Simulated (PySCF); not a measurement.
# Si₃H₇Br: core binding energies at several levels of theory, part 3 of 4

PySCF 2.14.0. Atoms count from 0. The steps go on from the part before.

### 8 X-ray photoelectron lines: SCAN, X2C

What the job is given:

```
{"job": {"kind": "xps", "basis": "pcX-1"}, "charge": 0, "multiplicity": 1}
Si    -1.997310     0.263378    -0.238627
Si     0.101246    -0.724075    -0.594350
Si     1.728811     0.362244     0.689773
Br     3.659411    -0.731837     0.406713
H     -1.933792     1.706972    -0.623325
H     -2.346024     0.167630     1.212294
H     -3.059632    -0.412480    -1.043280
H      0.084265    -2.165943    -0.197596
H      0.498307    -0.611300    -2.032182
H      1.393885     0.350113     2.144538
H      1.928812     1.776432     0.255987
```

Level: delta-SCF UKS SCAN, pcX-1 on the ionised atom, pcseg-1 elsewhere, spin-free X2C.

Log:

```text
ground state, core basis on atom 0 (Si), 138 functions
  cycle   1  E = -3473.05006023  |g| = 2.09e-01
  cycle   2  E = -3473.04436802  |g| = 2.40e-01
  cycle   3  E = -3473.06440101  |g| = 3.89e-02
  cycle   4  E = -3473.06501129  |g| = 9.63e-03
  cycle   5  E = -3473.06504710  |g| = 2.35e-03
  cycle   6  E = -3473.06504834  |g| = 6.60e-04
  cycle   7  E = -3473.06504824  |g| = 1.38e-04
  E(ground) = -3473.26363054 Eh
hole in Si 1s of atom 0
  cycle   1  E = -3404.13178850  |g| = 4.35e+00
  cycle   2  E = -3399.68695424  |g| = 2.89e+00
  cycle   3  E = -3382.94498872  |g| = 3.29e+00
  cycle   4  E = -3405.03864437  |g| = 4.49e-01
  cycle   5  E = -3405.09143089  |g| = 3.85e-01
  cycle   6  E = -3405.19588005  |g| = 8.19e-02
  cycle   7  E = -3405.20070873  |g| = 3.14e-02
  cycle   8  E = -3405.20139697  |g| = 6.11e-03
  cycle   9  E = -3405.20142548  |g| = 1.47e-03
  cycle  10  E = -3405.20142790  |g| = 4.52e-04
  E(ion) = -3405.40794433 Eh   <S^2> = 0.7524   hole on atom = 1.000   binding energy = 1846.447 eV
hole in Si 2p of atom 0
  cycle   1  E = -3468.78731716  |g| = 1.22e+00
  cycle   2  E = -3465.70360495  |g| = 2.01e+00
  cycle   3  E = -3468.76442497  |g| = 6.33e-01
  cycle   4  E = -3469.11217903  |g| = 1.19e-01
  cycle   5  E = -3469.11804596  |g| = 3.88e-02
  cycle   6  E = -3469.11933384  |g| = 1.44e-02
  cycle   7  E = -3469.11949272  |g| = 5.03e-03
  cycle   8  E = -3469.11950990  |g| = 1.84e-03
  cycle   9  E = -3469.11951036  |g| = 3.86e-04
  E(ion) = -3469.32955508 Eh   <S^2> = 0.7521   hole on atom = 1.002   binding energy = 107.052 eV
  2p3/2 = 106.847 eV   2p1/2 = 107.467 eV
ground state, core basis on atom 1 (Si), 138 functions
  cycle   1  E = -3473.06420846  |g| = 1.80e-01
  cycle   2  E = -3473.06431316  |g| = 3.39e-02
  cycle   3  E = -3473.06440324  |g| = 2.48e-02
  cycle   4  E = -3473.06466547  |g| = 4.82e-03
  cycle   5  E = -3473.06467553  |g| = 6.74e-04
  cycle   6  E = -3473.06467499  |g| = 1.39e-04
  E(ground) = -3473.26305067 Eh
hole in Si 1s of atom 1
  cycle   1  E = -3404.13348737  |g| = 4.35e+00
  cycle   2  E = -3404.13363940  |g| = 2.14e+00
  cycle   3  E = -3404.73823161  |g| = 7.88e-01
  cycle   4  E = -3405.15433045  |g| = 2.76e-01
  cycle   5  E = -3405.20918083  |g| = 7.45e-02
  cycle   6  E = -3405.21204326  |g| = 3.80e-02
  cycle   7  E = -3405.21315109  |g| = 4.56e-03
  cycle   8  E = -3405.21316624  |g| = 1.66e-03
  cycle   9  E = -3405.21316836  |g| = 2.30e-04
  E(ion) = -3405.41941707 Eh   <S^2> = 0.7525   hole on atom = 1.000   binding energy = 1846.119 eV
hole in Si 2p of atom 1
  cycle   1  E = -3468.78794995  |g| = 1.23e+00
  cycle   2  E = -3468.55928958  |g| = 1.14e+00
  cycle   3  E = -3469.07759276  |g| = 2.52e-01
  cycle   4  E = -3469.12432251  |g| = 9.19e-02
  cycle   5  E = -3469.12938043  |g| = 3.91e-02
  cycle   6  E = -3469.13057816  |g| = 4.27e-03
  cycle   7  E = -3469.13059211  |g| = 1.45e-03
  cycle   8  E = -3469.13059380  |g| = 3.40e-04
  E(ion) = -3469.34023115 Eh   <S^2> = 0.7529   hole on atom = 1.002   binding energy = 106.745 eV
  2p3/2 = 106.534 eV   2p1/2 = 107.154 eV
ground state, core basis on atom 2 (Si), 138 functions
  cycle   1  E = -3473.06445215  |g| = 1.82e-01
  cycle   2  E = -3473.06450324  |g| = 3.70e-02
  cycle   3  E = -3473.06457648  |g| = 2.69e-02
  cycle   4  E = -3473.06487989  |g| = 5.06e-03
  cycle   5  E = -3473.06488972  |g| = 3.61e-04
  E(ground) = -3473.26301706 Eh
hole in Si 1s of atom 2
  cycle   1  E = -3404.10056725  |g| = 4.35e+00
  cycle   2  E = -3403.79566840  |g| = 2.26e+00
  cycle   3  E = -3404.34586288  |g| = 1.02e+00
  cycle   4  E = -3405.07417126  |g| = 3.75e-01
  cycle   5  E = -3405.16767852  |g| = 1.05e-01
  cycle   6  E = -3405.17464181  |g| = 4.63e-02
  cycle   7  E = -3405.17640642  |g| = 7.83e-03
  cycle   8  E = -3405.17645083  |g| = 1.72e-03
  cycle   9  E = -3405.17645258  |g| = 5.54e-04
  cycle  10  E = -3405.17645124  |g| = 2.58e-04
  E(ion) = -3405.38045564 Eh   <S^2> = 0.7527   hole on atom = 1.000   binding energy = 1847.179 eV
hole in Si 2p of atom 2
  cycle   1  E = -3468.75687005  |g| = 1.23e+00
  cycle   2  E = -3468.29778105  |g| = 1.30e+00
  cycle   3  E = -3468.98068024  |g| = 3.81e-01
  cycle   4  E = -3469.08697499  |g| = 1.13e-01
  cycle   5  E = -3469.09499838  |g| = 3.73e-02
  cycle   6  E = -3469.09620113  |g| = 7.65e-03
  cycle   7  E = -3469.09624625  |g| = 2.01e-03
  cycle   8  E = -3469.09624425  |g| = 4.46e-04
  E(ion) = -3469.30339903 Eh   <S^2> = 0.7523   hole on atom = 1.002   binding energy = 107.747 eV
  2p3/2 = 107.470 eV   2p1/2 = 108.096 eV
```

It took 25 s on 1 thread of Intel Xeon Platinum 8488C, shared host; peak memory 0.45 GiB.

Binding energies by hole, beside the orbital energy of the ground state; the difference holds orbital relaxation and, for a density functional, its self-interaction error:

```csv
hole,stands for,environment,ΔSCF (eV; 2p as the shell's mean),−ε (eV),⟨S²⟩
Si1s on Si0,Si0,"silicon bonded to Si, 3 H",1846.45,1793.6,0.752
Si2p on Si0,Si0,"silicon bonded to Si, 3 H",107.05,96.5,0.752
Si1s on Si1,Si1,"silicon bonded to 2 Si, 2 H",1846.12,1793.5,0.752
Si2p on Si1,Si1,"silicon bonded to 2 Si, 2 H",106.74,96.4,0.753
Si1s on Si2,Si2,"silicon bonded to Br, Si, 2 H",1847.18,1794.4,0.753
Si2p on Si2,Si2,"silicon bonded to Br, Si, 2 H",107.68,97.2,0.752
```

With the spin-orbit splitting: Si0 2p3/2 106.85, 2p1/2 107.47 eV; Si1 2p3/2 106.53, 2p1/2 107.15 eV; Si2 2p3/2 107.47, 2p1/2 108.10 eV. The table gives each 2p level as the mean over the whole 2p shell (two parts 2p3/2, one part 2p1/2), which differs a little from the single hole in the log.

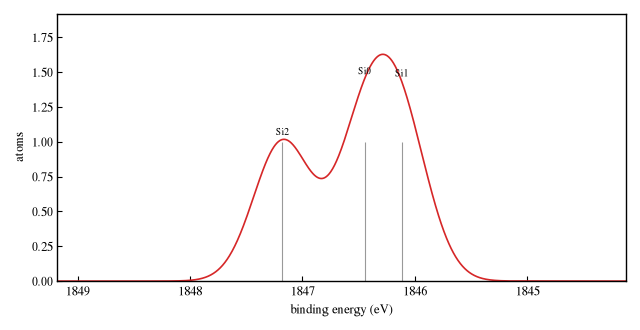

The Si1s photoelectron lines, weighted by the number of atoms. Lines are broadened to a width of 0.60 eV (Gaussian).

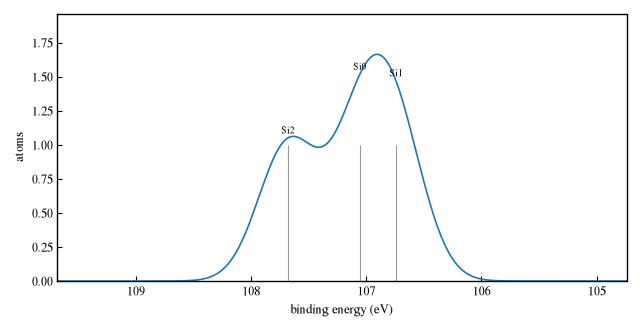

The Si2p photoelectron lines, weighted by the number of atoms. Lines are broadened to a width of 0.60 eV (Gaussian).

### 9 X-ray photoelectron lines: SCAN, X2C

The job, as its differences from that of step 8:

```diff
@@ -1,2 +1,2 @@
-{"job": {"kind": "xps", "basis": "pcX-1"}, "charge": 0, "multiplicity": 1}
+{"job": {"kind": "xps", "basis": "def2-TZVP"}, "charge": 0, "multiplicity": 1}
 Si    -1.997310     0.263378    -0.238627
```

With the program's defaults for keys left out, this is: delta-SCF UKS SCAN, def2-TZVP on the ionised atom, pcseg-1 elsewhere, spin-free X2C.

Log:

```text
ground state, core basis on atom 0 (Si), 135 functions
  cycle   1  E = -3472.99472831  |g| = 2.09e-01
  cycle   2  E = -3472.98909540  |g| = 2.40e-01
  cycle   3  E = -3473.00900259  |g| = 3.99e-02
  cycle   4  E = -3473.00964624  |g| = 9.30e-03
  cycle   5  E = -3473.00967402  |g| = 2.36e-03
  cycle   6  E = -3473.00967953  |g| = 6.94e-04
  cycle   7  E = -3473.00968044  |g| = 1.59e-04
  E(ground) = -3473.20908110 Eh
hole in Si 1s of atom 0
  cycle   1  E = -3404.05597399  |g| = 2.95e+00
  cycle   2  E = -3398.83011802  |g| = 2.61e+00
  cycle   3  E = -3384.34314641  |g| = 3.27e+00
  cycle   4  E = -3404.71558060  |g| = 5.81e-01
  cycle   5  E = -3404.93770090  |g| = 2.87e-01
  cycle   6  E = -3404.99060309  |g| = 1.34e-01
  cycle   7  E = -3405.00470669  |g| = 3.53e-02
  cycle   8  E = -3405.00563641  |g| = 8.61e-03
  cycle   9  E = -3405.00569121  |g| = 1.84e-03
  cycle  10  E = -3405.00569357  |g| = 5.95e-04
  cycle  11  E = -3405.00569295  |g| = 1.78e-04
  E(ion) = -3405.21259363 Eh   <S^2> = 0.7522   hole on atom = 1.000   binding energy = 1850.279 eV
hole in Si 2p of atom 0
  cycle   1  E = -3468.72962497  |g| = 1.18e+00
  cycle   2  E = -3464.03610327  |g| = 2.19e+00
  cycle   3  E = -3468.57219276  |g| = 7.31e-01
  cycle   4  E = -3469.05023157  |g| = 1.07e-01
  cycle   5  E = -3469.05518107  |g| = 5.39e-02
  cycle   6  E = -3469.05734456  |g| = 1.95e-02
  cycle   7  E = -3469.05762434  |g| = 5.53e-03
  cycle   8  E = -3469.05764508  |g| = 1.89e-03
  cycle   9  E = -3469.05764732  |g| = 5.06e-04
  cycle  10  E = -3469.05764638  |g| = 1.30e-04
  E(ion) = -3469.26984348 Eh   <S^2> = 0.7520   hole on atom = 1.003   binding energy = 107.192 eV
  2p3/2 = 106.986 eV   2p1/2 = 107.597 eV
ground state, core basis on atom 1 (Si), 135 functions
  cycle   1  E = -3473.00959940  |g| = 3.87e-02
  cycle   2  E = -3473.00963925  |g| = 2.25e-02
  cycle   3  E = -3473.00972966  |g| = 6.43e-03
  cycle   4  E = -3473.00974208  |g| = 7.56e-04
  cycle   5  E = -3473.00974492  |g| = 3.07e-04
  E(ground) = -3473.20893981 Eh
hole in Si 1s of atom 1
  cycle   1  E = -3404.05813008  |g| = 2.95e+00
  cycle   2  E = -3403.44152031  |g| = 1.99e+00
  cycle   3  E = -3404.36534258  |g| = 8.46e-01
  cycle   4  E = -3404.98657860  |g| = 2.03e-01
  cycle   5  E = -3405.01529206  |g| = 5.82e-02
  cycle   6  E = -3405.01755748  |g| = 2.72e-02
  cycle   7  E = -3405.01812401  |g| = 6.69e-03
  cycle   8  E = -3405.01816081  |g| = 1.60e-03
  cycle   9  E = -3405.01816362  |g| = 5.95e-04
  cycle  10  E = -3405.01816209  |g| = 2.96e-04
  E(ion) = -3405.22473650 Eh   <S^2> = 0.7524   hole on atom = 1.000   binding energy = 1849.944 eV
hole in Si 2p of atom 1
  cycle   1  E = -3468.73043293  |g| = 1.18e+00
  cycle   2  E = -3468.35934676  |g| = 1.16e+00
  cycle   3  E = -3468.98526385  |g| = 3.10e-01
  cycle   4  E = -3469.06225255  |g| = 9.42e-02
  cycle   5  E = -3469.06697044  |g| = 4.76e-02
  cycle   6  E = -3469.06878573  |g| = 5.24e-03
  cycle   7  E = -3469.06880636  |g| = 1.61e-03
  cycle   8  E = -3469.06880745  |g| = 4.89e-04
  E(ion) = -3469.28025973 Eh   <S^2> = 0.7523   hole on atom = 1.003   binding energy = 106.905 eV
  2p3/2 = 106.698 eV   2p1/2 = 107.309 eV
ground state, core basis on atom 2 (Si), 135 functions
  cycle   1  E = -3473.01379674  |g| = 4.37e-02
  cycle   2  E = -3473.01370778  |g| = 3.59e-02
  cycle   3  E = -3473.01398559  |g| = 1.12e-02
  cycle   4  E = -3473.01403285  |g| = 1.07e-03
  cycle   5  E = -3473.01403291  |g| = 4.25e-04
  E(ground) = -3473.21297176 Eh
hole in Si 1s of atom 2
  cycle   1  E = -3404.03072741  |g| = 2.95e+00
  cycle   2  E = -3403.45461069  |g| = 1.99e+00
  cycle   3  E = -3404.22328876  |g| = 9.34e-01
  cycle   4  E = -3404.93440081  |g| = 2.64e-01
  cycle   5  E = -3404.97688764  |g| = 1.02e-01
  cycle   6  E = -3404.98533849  |g| = 2.96e-02
  cycle   7  E = -3404.98600694  |g| = 7.51e-03
  cycle   8  E = -3404.98605288  |g| = 1.67e-03
  cycle   9  E = -3404.98605487  |g| = 7.92e-04
  cycle  10  E = -3404.98605455  |g| = 2.84e-04
  E(ion) = -3405.19058799 Eh   <S^2> = 0.7526   hole on atom = 1.000   binding energy = 1850.983 eV
hole in Si 2p of atom 2
  cycle   1  E = -3468.70562138  |g| = 1.19e+00
  cycle   2  E = -3468.09274140  |g| = 1.33e+00
  cycle   3  E = -3468.89443151  |g| = 4.24e-01
  cycle   4  E = -3469.02987098  |g| = 1.22e-01
  cycle   5  E = -3469.03880466  |g| = 4.60e-02
  cycle   6  E = -3469.04066537  |g| = 9.26e-03
  cycle   7  E = -3469.04072491  |g| = 2.00e-03
  cycle   8  E = -3469.04072810  |g| = 7.10e-04
  cycle   9  E = -3469.04072957  |g| = 2.20e-04
  E(ion) = -3469.24971542 Eh   <S^2> = 0.7521   hole on atom = 1.003   binding energy = 107.846 eV
  2p3/2 = 107.579 eV   2p1/2 = 108.194 eV
```

It took 35 s on 1 thread of Intel Xeon Platinum 8488C, shared host; peak memory 0.42 GiB.

The holes in one table. −ε is the ground-state orbital energy:

```csv
hole,stands for,environment,ΔSCF (eV; 2p as the shell's mean),−ε (eV),⟨S²⟩
Si1s on Si0,Si0,"silicon bonded to Si, 3 H",1850.28,1794.6,0.752
Si2p on Si0,Si0,"silicon bonded to Si, 3 H",107.19,96.5,0.752
Si1s on Si1,Si1,"silicon bonded to 2 Si, 2 H",1849.94,1794.5,0.752
Si2p on Si1,Si1,"silicon bonded to 2 Si, 2 H",106.90,96.5,0.752
Si1s on Si2,Si2,"silicon bonded to Br, Si, 2 H",1850.98,1795.4,0.753
Si2p on Si2,Si2,"silicon bonded to Br, Si, 2 H",107.78,97.2,0.752
```

With the spin-orbit splitting: Si0 2p3/2 106.99, 2p1/2 107.60 eV; Si1 2p3/2 106.70, 2p1/2 107.31 eV; Si2 2p3/2 107.58, 2p1/2 108.19 eV. The table gives each 2p level as the mean over the whole 2p shell (two parts 2p3/2, one part 2p1/2), which differs a little from the single hole in the log.

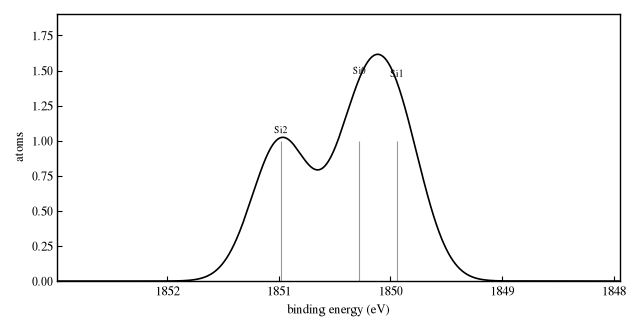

The Si1s photoelectron lines, weighted by the number of atoms. Lines are broadened to a width of 0.60 eV (Gaussian).

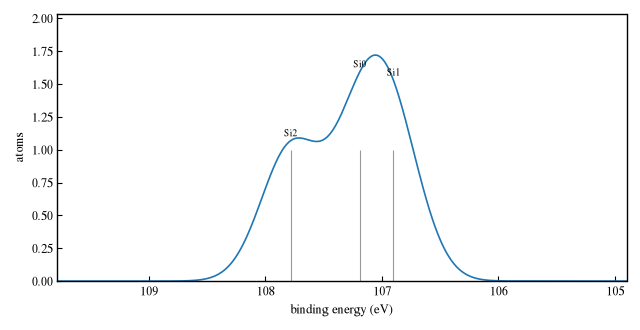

The Si2p photoelectron lines, weighted by the number of atoms. Lines are broadened to a width of 0.60 eV (Gaussian).

(Continued in part 4 of 4.)
